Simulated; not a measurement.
Run report: AcC, single-point calculation

- system: AcC (slab, 8 atoms in the cell)
- method: DFT, PBE, plane waves, PAW, no spin polarisation

Figures and captions count atoms from 1; the log counts them from 0 in places.

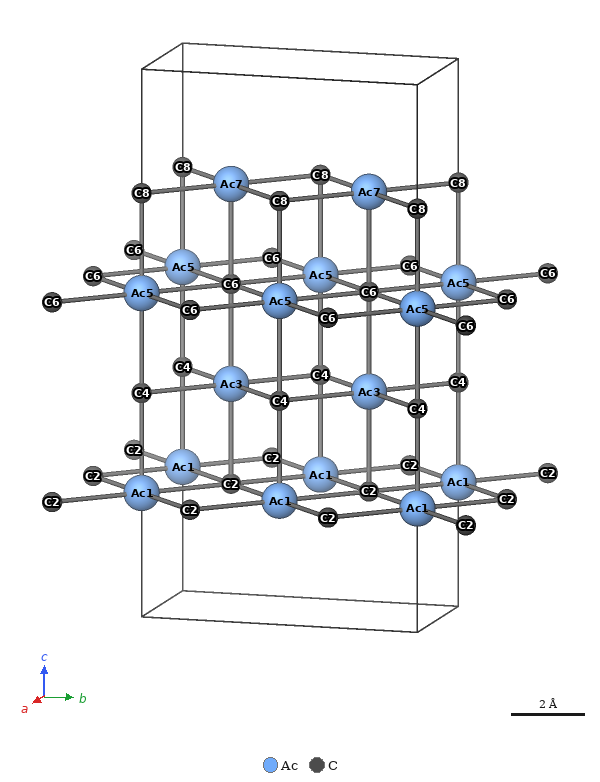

**Figure 1.** The structure (ball-and-stick view of the 1 × 2 repeat of the cell, with the vacuum cut short, seen slightly off an axis; bonded neighbours outside the cell are drawn too; atoms are numbered from 1 in the order of the input). Near neighbours in the crystal (not all of them lie inside the picture): Ac has 5 C at 2.82 Å; C has 5 Ac at 2.82 Å; Ac has 6 C at 2.82 Å; C has 6 Ac at 2.82 Å.

Key numbers

```csv
quantity,value
outcome,converged
electrons treated,100
free energy,−65136.5194 eV
Fermi energy,6.816 eV
gap on the k-point mesh,none (metallic)
largest force (length of the vector),0.475 eV/Å
hardware,"2 threads of Arm Neoverse V2, 24 GiB of memory available, shared host"
wall time,26 s (CPU time 51 s)
peak memory,1.2 GiB
```

Settings noted for this run: kpoints.mp_grid.shift set to [0.5, 0.5, 0.0]. These settings are looser than, or depart from, a standard set-up, so the numbers are not reference values for this system. The program warns: the density in the vacuum is higher than it should be, so vacuum levels may be off. Spin–orbit coupling is left out, which matters for Ac.

The input
```yaml
crystal:
  lattice:
    - [3.9874582609, 0.0, 0.0]
    - [0.0, 3.9874582609, 0.0]
    - [0.0, 0.0, 18.458676328]
  atoms:
    - { symbol: Ac, position: [0.0, 0.0, 0.2708753277] }
    - { symbol: C, position: [0.5, 0.5, 0.2708753277] }
    - { symbol: Ac, position: [0.5, 0.5, 0.4236251092] }
    - { symbol: C, position: [0.0, 0.0, 0.4236251092] }
    - { symbol: Ac, position: [0.0, 0.0, 0.5763748908] }
    - { symbol: C, position: [0.5, 0.5, 0.5763748908] }
    - { symbol: Ac, position: [0.5, 0.5, 0.7291246723] }
    - { symbol: C, position: [0.0, 0.0, 0.7291246723] }
basis:
  ecutwfc: 600
  ecutrho_ratio: 5
kpoints:
  mp_grid: { grid: [9, 9, 1], shift: [0.5, 0.5, 0.0] }
hamiltonian:
  xc: pbe
scf:
  occupations: { method: gaussian, width: 0.1 }
output:
  forces: true
  eigenvalues: true
  stress: true
efield:
  axis: 3
  dipole_correction: true
  ramp_width: 0.04
```

Launch command:
```bash
dft run input.yaml --threads 2 --pin off --max-ram 4096MiB --backend cpu --events-out ev --progress --plain --runs-dir out
```

What the program printed
```
Engine: dft, aarch64-unknown-linux-gnu
Pseudopotentials: kind: paw
Pseudopotential: Ac, paw, valence charge 21, recommended cutoff 590 eV (normal), Ac.paw
Pseudopotential: C, paw, valence charge 4, recommended cutoff 420 eV (normal), C.paw
Functional definition: PBE
  parameter kappa = 0.804
  parameter beta = 0.06672455060314922
  exchange = pbe_x(kappa = kappa, mu = beta*pi^2/3)
  correlation = pbe_c(beta = beta)
Crystal: 8 atoms, lattice volume = 293.490 Å³
Basis set: ecut = 600 eV, 9697 PW (Γ), exchange–correlation on 72×72×360 points (8 copies of the dense FFT grid, shifted against one another)
Bands: 60, of which v1, the nominal top of the filled ones, is band 50 counted from 1 (49 counted from 0)
Symmetry: 8 space group operations
k-points: 15 of 81
Non-local potential: Ac, projectors of the file, l = 0: 3, l = 1: 3, l = 2: 3, l = 3: 3
Non-local potential: C, projectors of the file, l = 0: 2, l = 1: 2, l = 2: 1
PAW form: soft (Blöchl's): semilocal exchange-correlation on the pseudo side does not see the compensation charge
PAW one-centre angular grid: Ac, 590 points (default); XC on 64 Gauss nodes
PAW one-centre angular grid: C, 110 points (default); XC on 64 Gauss nodes
Initial density: superposition of atomic densities (neutral atoms: chi_scale 0, normalization atom)
Initial wavefunctions: pseudopotential atomic-orbital guess
Functional: x = pbe(κ = 0.804, μ = 0.2195149727645171), c = pbe(β = 0.06672455060314922)
SCF iter   1: F=—  HF=-65144.767704 eV  |F-HF|=—  |Δ(HF+E_count)|=         —  Δρ=7.46e-2  dr2=5.33e1  ethr=3.10e-3  p=0.000 e·Å  D=2.47e-14 V/Å  ΔV_dip=-0.00 eV  dr2_dipole=1.33e-5  V_vac-E_F(+/−)=9.00/9.00 eV  ⟨swp⟩=7.5  Hψ=3615  notcnv=0  defer=7
efield: sawtooth ramp at fractional position 0.9800 (placed from the atoms, in the widest stretch of the axis that holds none; the zero of the levels goes with the place), width 0.0400; the density the first Hamiltonian is built on has a dipole p = 0.000 e·Å; the dipole correction subtracts the counter field D = 2.47e-14 V/Å, which shifts the + side's vacuum level by -0.00 eV against the − side's; the planar-averaged density in the ramp window peaks in size at 1.1e-3 e/Å³
preconditioner: auto → LDOS  [metal: Δε(μ)=0.021 eV  Ē_g=10.894 eV  σ=0.100 eV  W_gap=0.12  n_scr=60 (ndim 8)  ℏωp=15.6 eV  f_vac=0.310  D(μ)=16.64/eV (n_scr^D=150)  β→1.0]
SCF iter   2: F=—  HF=-65137.988898 eV  |F-HF|=—  |Δ(HF+E_count)|=    6.78e0  Δρ=5.38e-2  dr2=1.48e1  ethr=3.10e-3  p=0.000 e·Å  D=9.01e-5 V/Å  ΔV_dip=-0.00 eV  dr2_dipole=3.27e-5  V_vac-E_F(+/−)=4.78/4.78 eV  ⟨swp⟩=4.1  Hψ=1726  notcnv=0  defer=51
SCF iter   3: F=—  HF=-65136.731227 eV  |F-HF|=—  |Δ(HF+E_count)|=    1.26e0  Δρ=1.40e-2  dr2=1.01e0  ethr=3.10e-3  p=0.000 e·Å  D=5.43e-5 V/Å  ΔV_dip=-0.00 eV  dr2_dipole=4.01e-4  V_vac-E_F(+/−)=3.28/3.28 eV  ⟨swp⟩=4.2  Hψ=1517  notcnv=0  defer=52
SCF iter   4: F=—  HF=-65136.554362 eV  |F-HF|=—  |Δ(HF+E_count)|=   1.77e-1  Δρ=6.22e-3  dr2=2.27e-1  ethr=1.01e-3  p=0.000 e·Å  D=1.98e-4 V/Å  ΔV_dip=-0.00 eV  dr2_dipole=6.27e-5  V_vac-E_F(+/−)=3.19/3.19 eV  ⟨swp⟩=3.3  Hψ=1283  notcnv=0  defer=51
SCF iter   5: F=—  HF=-65136.524685 eV  |F-HF|=—  |Δ(HF+E_count)|=   2.97e-2  Δρ=2.56e-3  dr2=2.67e-2  ethr=2.27e-4  p=0.000 e·Å  D=4.56e-5 V/Å  ΔV_dip=-0.00 eV  dr2_dipole=1.66e-8  V_vac-E_F(+/−)=3.29/3.29 eV  ⟨swp⟩=2.9  Hψ=1375  notcnv=0  defer=53
SCF iter   6: F=—  HF=-65136.520030 eV  |F-HF|=—  |Δ(HF+E_count)|=   4.65e-3  Δρ=1.04e-3  dr2=3.46e-3  ethr=2.67e-5  p=0.000 e·Å  D=8.72e-6 V/Å  ΔV_dip=-0.00 eV  dr2_dipole=6.70e-7  V_vac-E_F(+/−)=3.32/3.32 eV  ⟨swp⟩=2.2  Hψ=1668  notcnv=0  defer=49
SCF iter   7: F=—  HF=-65136.519198 eV  |F-HF|=—  |Δ(HF+E_count)|=   8.32e-4  Δρ=1.96e-4  dr2=1.21e-4  ethr=3.46e-6  p=-0.000 e·Å  D=-4.66e-7 V/Å  ΔV_dip=0.00 eV  dr2_dipole=4.33e-7  V_vac-E_F(+/−)=3.35/3.35 eV  ⟨swp⟩=2.0  Hψ=1573  notcnv=0  defer=49
SCF iter   8: F=—  HF=-65136.519235 eV  |F-HF|=—  |Δ(HF+E_count)|=   3.63e-5  Δρ=5.54e-5  dr2=1.16e-5  ethr=1.21e-7  p=-0.000 e·Å  D=-4.72e-7 V/Å  ΔV_dip=0.00 eV  dr2_dipole=9.98e-9  V_vac-E_F(+/−)=3.34/3.34 eV  ⟨swp⟩=2.1  Hψ=1550  notcnv=0  defer=49
SCF iter   9: F=—  HF=-65136.519414 eV  |F-HF|=—  |Δ(HF+E_count)|=   1.79e-4  Δρ=1.73e-5  dr2=1.81e-6  ethr=1.16e-8  p=-0.000 e·Å  D=-6.10e-7 V/Å  ΔV_dip=0.00 eV  dr2_dipole=6.66e-13  V_vac-E_F(+/−)=3.34/3.34 eV  ⟨swp⟩=2.0  Hψ=1245  notcnv=0  defer=49
SCF iter  10: F=—  HF=-65136.519414 eV  |F-HF|=—  |Δ(HF+E_count)|=   5.17e-8  Δρ=7.15e-6  dr2=2.51e-7  ethr=1.81e-9  p=-0.000 e·Å  D=-1.62e-7 V/Å  ΔV_dip=0.00 eV  dr2_dipole=1.30e-10  V_vac-E_F(+/−)=3.34/3.34 eV  ⟨swp⟩=2.2  Hψ=1097  notcnv=0  defer=49
SCF iter  11: F=-65136.519414 eV  HF=-65136.519414 eV  |F-HF|=2.94e-8  |Δ(HF+E_count)|=   1.71e-8  Δρ=3.10e-6  dr2=4.31e-8  ethr=1.00e-10  p=-0.000 e·Å  D=-3.65e-9 V/Å  ΔV_dip=0.00 eV  dr2_dipole=1.83e-12  V_vac-E_F(+/−)=3.34/3.34 eV  ⟨swp⟩=19.1  Hψ=5089  notcnv=0
WARN: efield: at this solve's end the planar-averaged density reaches 3.36e-4 e/Å³ inside the ramp window [0.9258, 0.0742] (bound 1e-5 e/Å³); the window's nearer edge stands 3.63 Å from this solve's nearest atom along the axis. Its work functions, free energy, forces, stress, dipole, levels and responses can be off, and this figure does not tell by how much. The cell may have no vacuum along `efield.axis`. A short vacuum, a low `basis.ecutwfc` or `basis.ecutrho_ratio` and negative occupations (`scf.occupations.method`) can put density there. See the manual's quickstart, § The vacuum guard
SCF 1 converged in 11 iterations: F = -65136.519414 eV  dr2 = 4.31e-8
  greatest PAW one-centre occupation: 0.994 electrons in one spin orbital (limit 2), on the Ac atom at site 0 (counted from 0), in its partial waves of l = 2
```

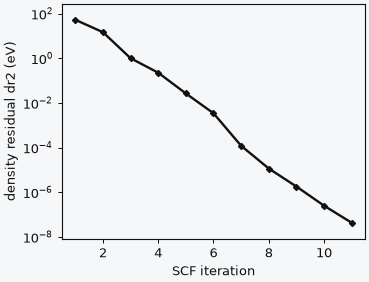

**Figure 2.** Convergence of the self-consistent field: density residual dr2 against the SCF iteration. The residual falls at every step.

```
SCF converged after 11 iterations
Free energy (F): -65136.519414 eV
Harris-Foulkes:  -65136.519414 eV  (|F-HF|=2.94e-8)
Internal energy: -65136.441639 eV  (E = F + TS)
E sigma→0 (E₀):  -65136.480526 eV
Entropy (-TS):   -0.077775 eV (-9.722 meV/atom)
Fermi energy:    6.815965 eV
Dipole field:    D = -0.000002 V/Å  (p = -0.000002 e·Å, saw-weighted, corrected)
Work function:   Φ+ = 3.3412 eV (in doubt: plateau slope 3.4e-2 eV/Å)   Φ− = 3.3425 eV (in doubt: plateau slope 2.7e-2 eV/Å)
Levels:          The Fermi level and band energies are counted from a zero that moves with the ramp; work functions are not
Vacuum region:   at the solve's end the planar-averaged density reaches 3.36e-4 e/Å³ inside the ramp window [0.9258, 0.0742] (bound 1e-5 e/Å³)
--- Per-component energies (eV) ---
  E_band       = -2927.915262
  E_kinetic    = 1916.679207
  E_local      = -41365.338656  (includes V_loc(G=0)·N_el)
  E_nonlocal   = 2633.192935
  E_hartree    = 18388.635153
  E_xc         = -2658.359062
  E_vxc        = -1120.628612  (∫ρ·V_xc dr)
  E_paw        = -46996.597689  (= ΣΔE_a)
  E_vpaw       = -1769.087558  (= ΣTr[D̂ρ^β])
  E_aug_tail   = 0.002668  (compensation charges beyond the density's cutoff)
  E_efield     = 0.000000  (sawtooth field / dipole correction)
  E_vefield    = 0.000000  (∫n·V_field dr)
  E_ewald      = 2945.343806
  E_smearing   = -0.077775  (= −TS)
  E_closure    = -0.000000  (closes the sum)
  Σ components = -65136.519414   (vs F -65136.519414, Δ=0.00e0)
--- Forces (eV/Å), atoms counted from 1 ---
  atom   1  Ac    -0.00000000     0.00000000    -0.36941303
  atom   2  C      0.00000000     0.00000000     0.47537020
  atom   3  Ac    -0.00000000     0.00000000     0.00740239
  atom   4  C     -0.00000000     0.00000000    -0.28823242
  atom   5  Ac    -0.00000000     0.00000000    -0.00739908
  atom   6  C      0.00000000     0.00000000     0.28822909
  atom   7  Ac     0.00000000     0.00000000     0.36941317
  atom   8  C     -0.00000000     0.00000000    -0.47537134
  max |Σ_I F_I| component: 1.03e-6 eV/Å
--- Stress (GPa, compression-positive) ---
       -3.032193       0.000000       0.000000
        0.000000      -3.032193       0.000000
       -0.000000       0.000000      -0.039168
  P = ⅓ Tr σ = -2.0345 GPa (-20.345 kbar)
--- Band table (eV; the first three rows and the last of 15) ---
  k-point 0: bands = ["-66.6366", "-66.6366", "-66.6366", "-66.6366", "-66.6314", "-66.6314", "-66.6122", "-66.6122", "-66.5918", "-66.5918", "-65.9735", "-65.9735", "-65.9622", "-65.9622", "-65.9620", "-65.9620", "-65.9559", "-65.9558", "-65.9435", "-65.9435", "-27.4434", "-27.4432", "-26.8741", "-26.8065", "-7.6800", "-7.6268", "-7.1863", "-7.0248", "-6.9999", "-6.9813", "-6.9288", "-6.6332", "-6.5760", "-6.4158", "-6.3296", "-6.3124", "-1.8197", "-1.6475", "-1.3205", "-1.2850", "5.6095", "5.7711", "6.4876", "6.7674", "6.8245", "6.8496", "6.9238", "6.9537", "7.0215", "7.0956", "7.1257", "7.1314", "7.5877", "7.7007", "8.3227", "8.4831", "9.2000", "9.2127", "9.7710", "10.1259"]
  k-point 1: bands = ["-66.6367", "-66.6366", "-66.6366", "-66.6366", "-66.6313", "-66.6313", "-66.6121", "-66.6121", "-66.5918", "-66.5918", "-65.9735", "-65.9735", "-65.9622", "-65.9622", "-65.9620", "-65.9620", "-65.9559", "-65.9558", "-65.9435", "-65.9435", "-27.4356", "-27.4354", "-26.8627", "-26.8031", "-7.6628", "-7.6472", "-7.4113", "-7.2853", "-7.0293", "-6.9743", "-6.9397", "-6.8196", "-6.5534", "-6.4751", "-6.3671", "-6.3071", "-1.4507", "-1.3453", "-1.0167", "-0.9953", "5.3647", "5.4991", "6.0465", "6.0915", "6.2937", "6.3179", "6.6090", "6.6793", "6.6990", "6.7759", "6.8251", "6.9830", "8.0849", "8.3172", "8.6972", "8.8570", "9.3016", "9.5365", "9.6769", "10.3754"]
  k-point 2: bands = ["-66.6367", "-66.6367", "-66.6366", "-66.6366", "-66.6313", "-66.6313", "-66.6120", "-66.6120", "-66.5918", "-66.5918", "-65.9734", "-65.9734", "-65.9622", "-65.9621", "-65.9620", "-65.9620", "-65.9559", "-65.9559", "-65.9435", "-65.9435", "-27.4235", "-27.4235", "-26.8437", "-26.7993", "-7.7826", "-7.7619", "-7.6176", "-7.6008", "-7.1914", "-7.0128", "-6.9012", "-6.8904", "-6.5550", "-6.4940", "-6.3848", "-6.2980", "-0.9322", "-0.9012", "-0.5701", "-0.5652", "4.8468", "4.9156", "5.3001", "5.3921", "5.9182", "5.9500", "6.1848", "6.1915", "6.2719", "6.3450", "6.4781", "6.7371", "9.0375", "9.0717", "9.1609", "9.2783", "9.7536", "9.9481", "10.1533", "10.6799"]
  k-point 14: bands = ["-66.6367", "-66.6367", "-66.6367", "-66.6367", "-66.6312", "-66.6312", "-66.6117", "-66.6117", "-66.5919", "-66.5919", "-65.9731", "-65.9731", "-65.9622", "-65.9622", "-65.9620", "-65.9620", "-65.9560", "-65.9560", "-65.9434", "-65.9434", "-27.3768", "-27.3768", "-26.7739", "-26.7739", "-7.7188", "-7.7188", "-7.6646", "-7.6646", "-7.3093", "-7.3093", "-7.2608", "-7.2608", "-6.8950", "-6.8950", "-6.8081", "-6.8081", "-1.6887", "-1.6887", "-1.2653", "-1.2653", "5.9963", "5.9963", "6.8065", "6.8065", "7.0256", "7.0256", "7.0698", "7.0698", "7.4305", "7.4305", "7.4662", "7.4662", "7.8684", "7.8684", "8.7976", "8.7976", "10.1547", "10.1547", "11.3667", "11.3667"]
```
